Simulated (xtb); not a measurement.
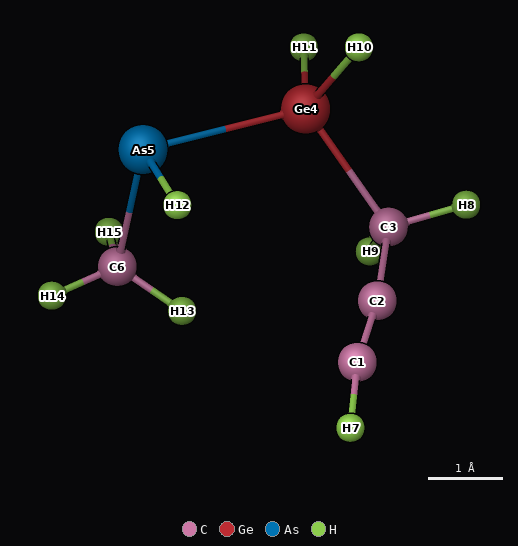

Fig. 1: The input geometry (ball-and-stick view, seen at a tilt; atoms are numbered from 1 in the order of the input). Sticks mark near contacts. Bond lengths as drawn: As–C 2.03 Å, As–Ge 2.40 Å, As–H 1.49 Å, C–C 1.15 to 1.40 Å, C–Ge 1.98 Å, C–H 1.00 to 1.19 Å and Ge–H 1.44 to 1.54 Å.

## Geometry relaxation of C₄H₉AsGe (part 1 of 4)

The run: geometry relaxation of C₄H₉AsGe, SMILES C#C[CH2][GeH2][AsH]C. Method and program: GFN2-xTB (xtb 6.7.1).

## Log
```
* xtb version 6.7.1
   ID    Z sym.   atoms
    1    6 C      1-3, 6
    2   32 Ge     4
    3   33 As     5
    4    1 H      7-15

           -------------------------------------------------
          |                Calculation Setup                |
           -------------------------------------------------

          program call               : xtb mol.xyz --ohess loose --gfn2 --parallel 1
          coordinate file            : mol.xyz
          omp threads                :                     1

           -------------------------------------------------
          |                 G F N 2 - x T B                 |
           -------------------------------------------------

      * Hamiltonian:
        H0-scaling (s, p, d)           1.850000    2.230000    2.230000
        zeta-weighting                 0.500000
      * Dispersion:
        s8                             2.700000
        a1                             0.520000
        a2                             5.000000
        s9                             5.000000
      * Repulsion:
        kExp                           1.500000    1.000000
        rExp                           1.000000
      * Coulomb:
        alpha                          2.000000
        third order                    shell-resolved
        anisotropic                    true
        a3                             3.000000
        a5                             4.000000
        cn-shift                       1.200000
        cn-exp                         4.000000
        max-rad                        5.000000

          ...................................................
          :                      SETUP                      :
          :.................................................:
          :  # basis functions                  45          :
          :  # atomic orbitals                  43          :
          :  # shells                           23          :
          :  # electrons                        34          :
          :  max. iterations                   250          :
          :  Hamiltonian                  GFN2-xTB          :
          :  restarted?                      false          :
          :  GBSA solvation                  false          :
          :  PC potential                    false          :
          :  electronic temp.          300.0000000     K    :
          :  accuracy                    1.0000000          :
          :  -> integral cutoff          0.2500000E+02      :
          :  -> integral neglect         0.1000000E-07      :
          :  -> SCF convergence          0.1000000E-05 Eh   :
          :  -> wf. convergence          0.1000000E-03 e    :
          :  Broyden damping             0.4000000          :
          :  net charge                          0          :
          :  unpaired electrons                  0          :
          ...................................................

 iter      E             dE          RMSdq      gap      omega  full diag
   1    -17.5626621 -0.175627E+02  0.745E+00    4.84       0.0  T
   2    -17.5551409  0.752118E-02  0.664E+00    5.15       1.0  T
   3    -17.6452509 -0.901099E-01  0.339E+00    5.11       1.0  T
   4    -17.6464497 -0.119885E-02  0.215E+00    5.28       1.0  T
   5    -17.6555044 -0.905466E-02  0.585E-01    5.24       1.0  T
   6    -17.6550688  0.435612E-03  0.426E-01    5.21       1.0  T
   7    -17.6561662 -0.109742E-02  0.303E-01    5.22       1.0  T
   8    -17.6563533 -0.187077E-03  0.626E-02    5.23       1.0  T
   9    -17.6563595 -0.621331E-05  0.179E-02    5.23       1.4  T
  10    -17.6563599 -0.456603E-06  0.163E-02    5.23       1.6  T
  11    -17.6563603 -0.418726E-06  0.687E-03    5.23       3.8  T
  12    -17.6563604 -0.527842E-07  0.130E-03    5.23      19.9  T
  13    -17.6563604 -0.184381E-08  0.526E-04    5.23      49.1  T
  14    -17.6563604 -0.278888E-11  0.303E-04    5.23      85.2  T

   *** convergence criteria satisfied after 14 iterations ***

         #    Occupation            Energy/Eh            Energy/eV
      -------------------------------------------------------------
         1        2.0000           -0.6302973             -17.1513
       ...           ...                  ...                  ...
        11        2.0000           -0.4525807             -12.3153
        12        2.0000           -0.4378545             -11.9146
        13        2.0000           -0.4270555             -11.6208
        14        2.0000           -0.4096030             -11.1459
        15        2.0000           -0.4044730             -11.0063
        16        2.0000           -0.3960880             -10.7781
        17        2.0000           -0.3684309             -10.0255 (HOMO)
        18                         -0.1763663              -4.7992 (LUMO)
        19                         -0.1553813              -4.2281
        20                         -0.1301228              -3.5408
        21                         -0.1239560              -3.3730
        22                         -0.0901038              -2.4518
       ...                                ...                  ...
        43                          1.7219573              46.8568
      -------------------------------------------------------------
                  HL-Gap            0.1920646 Eh            5.2263 eV
             Fermi-level           -0.2723986 Eh           -7.4123 eV

 SCC (total)                   0 d,  0 h,  0 min,  0.033 sec
 SCC setup                      ...        0 min,  0.000 sec (  0.700%)
 Dispersion                     ...        0 min,  0.000 sec (  0.549%)
 classical contributions        ...        0 min,  0.000 sec (  0.220%)
 integral evaluation            ...        0 min,  0.004 sec ( 13.045%)
 iterations                     ...        0 min,  0.018 sec ( 54.555%)
 molecular gradient             ...        0 min,  0.010 sec ( 29.905%)
 printout                       ...        0 min,  0.000 sec (  0.918%)

         :::::::::::::::::::::::::::::::::::::::::::::::::::::
         ::                     SUMMARY                     ::
         :::::::::::::::::::::::::::::::::::::::::::::::::::::
         :: total energy             -17.330056799461 Eh    ::
         :: gradient norm              0.264891239342 Eh/a0 ::
         :: HOMO-LUMO gap              5.226343755769 eV    ::
         ::.................................................::
         :: SCC energy               -17.656307809108 Eh    ::
         :: -> isotropic ES            0.001223302672 Eh    ::
         :: -> anisotropic ES          0.000522483316 Eh    ::
         :: -> anisotropic XC          0.013532413608 Eh    ::
         :: -> dispersion             -0.011865788369 Eh    ::
         :: repulsion energy           0.326251009647 Eh    ::
         :: add. restraining           0.000000000000 Eh    ::
         :: total charge              -0.000000000000 e     ::
         :::::::::::::::::::::::::::::::::::::::::::::::::::::

      -----------------------------------------------------------
     |                   =====================                   |
     |                        A N C O P T                        |
     |                   =====================                   |
     |               Approximate Normal Coordinate               |
     |                Rational Function Optimizer                |
      -----------------------------------------------------------
      -----------------------------------------------------------
     |                   =====================                   |
     |                        A N C O P T                        |
     |                   =====================                   |
     |               Approximate Normal Coordinate               |
     |                Rational Function Optimizer                |
      -----------------------------------------------------------

          ...................................................
          :                      SETUP                      :
          :.................................................:
          :   optimization level             loose          :
          :   max. optcycles                   200          :
          :   ANC micro-cycles                  20          :
          :   degrees of freedom                39          :
          :.................................................:
          :   RF solver                   davidson          :
          :   write xtbopt.log                true          :
          :   linear?                        false          :
          :   energy convergence         0.5000000E-04 Eh   :
          :   grad. convergence          0.4000000E-02 Eh/α :
          :   maxmium RF displ.          1.0000000          :
          :   Hlow (freq-cutoff)         0.1000000E-01      :
          :   Hmax (freq-cutoff)         5.0000000          :
          :   S6 in model hess.         20.0000000          :
          ...................................................

generating ANC from exact Hessian ...
Using Lindh-Hessian (1995)
 Shifting diagonal of input Hessian by    1.0185322910721309E-002
 Lowest  eigenvalues of input Hessian
    0.010000    0.000000    0.000000    0.000000    0.000000    0.000000
    0.000000    0.010641    0.011044    0.011151    0.011526    0.011896
    0.012264    0.012895    0.013828    0.016646    0.017020    0.020085
 Highest eigenvalues
    0.777423    1.094921    1.157957    1.165880    1.385561    2.721316

........................................................................
.............................. CYCLE    1 ..............................
........................................................................

 iter      E             dE          RMSdq      gap      omega  full diag
   1    -17.6563604 -0.176564E+02  0.455E-05    5.23       0.0  T
   2    -17.6563604 -0.699885E-12  0.429E-05    5.23     601.3  T
   3    -17.6563604 -0.294875E-11  0.151E-05    5.23    1711.9  T
     SCC iter.                  ...        0 min,  0.004 sec
     gradient                   ...        0 min,  0.008 sec
 * total energy  :   -17.3300568 Eh     change       -0.1482050E-09 Eh
   gradient norm :     0.2648887 Eh/α   predicted     0.0000000E+00 (-100.00%)
   displ. norm   :     0.3183904 α      lambda       -0.5115065E-01
   maximum displ.:     0.1199521 α      in ANC's #17, #35, #19, ...

........................................................................
.............................. CYCLE    2 ..............................
........................................................................

 iter      E             dE          RMSdq      gap      omega  full diag
   1    -17.6231527 -0.176232E+02  0.837E-01    5.19       0.0  T
   2    -17.6232610 -0.108319E-03  0.756E-01    5.19       1.0  T
   3    -17.6237537 -0.492719E-03  0.392E-01    5.19       1.0  T
   4    -17.6232672  0.486515E-03  0.452E-01    5.20       1.0  T
   5    -17.6238137 -0.546546E-03  0.128E-01    5.19       1.0  T
   6    -17.6238384 -0.246954E-04  0.317E-02    5.19       1.0  T
   7    -17.6238386 -0.164104E-06  0.993E-03    5.19       2.6  T
   8    -17.6238388 -0.191708E-06  0.619E-03    5.19       4.2  T
   9    -17.6238388 -0.111435E-07  0.383E-03    5.19       6.7  T
  10    -17.6238388 -0.336916E-07  0.223E-03    5.19      11.6  T
  11    -17.6238388 -0.364513E-08  0.857E-04    5.19      30.1  T
  12    -17.6238388 -0.711520E-09  0.342E-04    5.19      75.5  T
     SCC iter.                  ...        0 min,  0.013 sec
     gradient                   ...        0 min,  0.010 sec
 * total energy  :   -17.3592471 Eh     change       -0.2919033E-01 Eh
   gradient norm :     0.0559383 Eh/α   predicted    -0.2816796E-01 (  -3.50%)
   displ. norm   :     0.1790953 α      lambda       -0.6316064E-02
   maximum displ.:     0.0715689 α      in ANC's #29, #12, #19, ...

........................................................................
.............................. CYCLE    3 ..............................
........................................................................

 iter      E             dE          RMSdq      gap      omega  full diag
   1    -17.6342789 -0.176343E+02  0.347E-01    5.26       0.0  T
   2    -17.6342971 -0.182551E-04  0.295E-01    5.26       1.0  T
   3    -17.6343318 -0.346979E-04  0.165E-01    5.25       1.0  T
   4    -17.6342483  0.835192E-04  0.169E-01    5.26       1.0  T
   5    -17.6343458 -0.975025E-04  0.413E-02    5.25       1.0  T
   6    -17.6343471 -0.131892E-05  0.187E-02    5.25       1.4  T
   7    -17.6343486 -0.153224E-05  0.584E-03    5.25       4.4  T
   8    -17.6343487 -0.225676E-07  0.277E-03    5.25       9.3  T
   9    -17.6343487 -0.264206E-07  0.272E-03    5.25       9.5  T
  10    -17.6343487 -0.644875E-08  0.978E-04    5.25      26.4  T
  11    -17.6343487 -0.847155E-09  0.182E-04    5.25     141.5  T
     SCC iter.                  ...        0 min,  0.012 sec
     gradient                   ...        0 min,  0.010 sec
 * total energy  :   -17.3619389 Eh     change       -0.2691773E-02 Eh
   gradient norm :     0.0326122 Eh/α   predicted    -0.3259327E-02 (  21.08%)
   displ. norm   :     0.1284402 α      lambda       -0.1291324E-02
   maximum displ.:     0.0818647 α      in ANC's #11, #15, #17, ...

........................................................................
.............................. CYCLE    4 ..............................
........................................................................

 iter      E             dE          RMSdq      gap      omega  full diag
   1    -17.6345639 -0.176346E+02  0.275E-01    5.19       0.0  T
   2    -17.6345419  0.220303E-04  0.260E-01    5.20       1.0  T
   3    -17.6345983 -0.564233E-04  0.130E-01    5.20       1.0  T
   4    -17.6345937  0.460787E-05  0.837E-02    5.20       1.0  T
   5    -17.6346069 -0.132250E-04  0.349E-02    5.20       1.0  T
   6    -17.6346086 -0.173502E-05  0.607E-03    5.20       4.3  T
   7    -17.6346085  0.897720E-07  0.539E-03    5.20       4.8  T
   8    -17.6346087 -0.155939E-06  0.318E-03    5.20       8.1  T
   9    -17.6346087  0.845593E-08  0.227E-03    5.20      11.4  T
  10    -17.6346087 -0.186425E-07  0.945E-04    5.20      27.3  T
  11    -17.6346087 -0.723418E-09  0.215E-04    5.20     120.0  T
     SCC iter.                  ...        0 min,  0.012 sec
     gradient                   ...        0 min,  0.010 sec
 * total energy  :   -17.3623616 Eh     change       -0.4226607E-03 Eh
   gradient norm :     0.0108803 Eh/α   predicted    -0.6563129E-03 (  55.28%)
   displ. norm   :     0.1079773 α      lambda       -0.5971489E-03
   maximum displ.:     0.0506062 α      in ANC's #9, #6, #11, ...

........................................................................
.............................. CYCLE    5 ..............................
........................................................................

 iter      E             dE          RMSdq      gap      omega  full diag
   1    -17.6330063 -0.176330E+02  0.228E-01    5.25       0.0  T
   2    -17.6329977  0.855699E-05  0.180E-01    5.25       1.0  T
   3    -17.6329959  0.185160E-05  0.116E-01    5.25       1.0  T
   4    -17.6330258 -0.299177E-04  0.373E-02    5.25       1.0  T
   5    -17.6330278 -0.201020E-05  0.146E-02    5.25       1.8  T
   6    -17.6330275  0.324508E-06  0.808E-03    5.25       3.2  T
   7    -17.6330281 -0.590695E-06  0.292E-03    5.25       8.9  T
   8    -17.6330281 -0.203740E-07  0.367E-03    5.25       7.0  T
   9    -17.6330281 -0.101318E-08  0.305E-03    5.25       8.5  T
  10    -17.6330281 -0.170731E-07  0.452E-04    5.25      57.1  T
  11    -17.6330281 -0.716724E-10  0.596E-05    5.25     433.4  T
     SCC iter.                  ...        0 min,  0.012 sec
     gradient                   ...        0 min,  0.009 sec
 * total energy  :   -17.3625077 Eh     change       -0.1461096E-03 Eh
   gradient norm :     0.0104212 Eh/α   predicted    -0.3020547E-03 ( 106.73%)
   displ. norm   :     0.0460061 α      lambda       -0.1930282E-03
   maximum displ.:     0.0307145 α      in ANC's #9, #6, #14, ...
```

Time and hardware: the xtb run behind this (15 atoms in its input) needed 2.1 s (wall time) on one thread of Intel Xeon at 2.5 GHz (Skylake/Cascade Lake). Launch command: `xtb mol.xyz --ohess loose --gfn2 --parallel 1 > xtb.out 2> xtb.err`. The host was shared with other jobs.
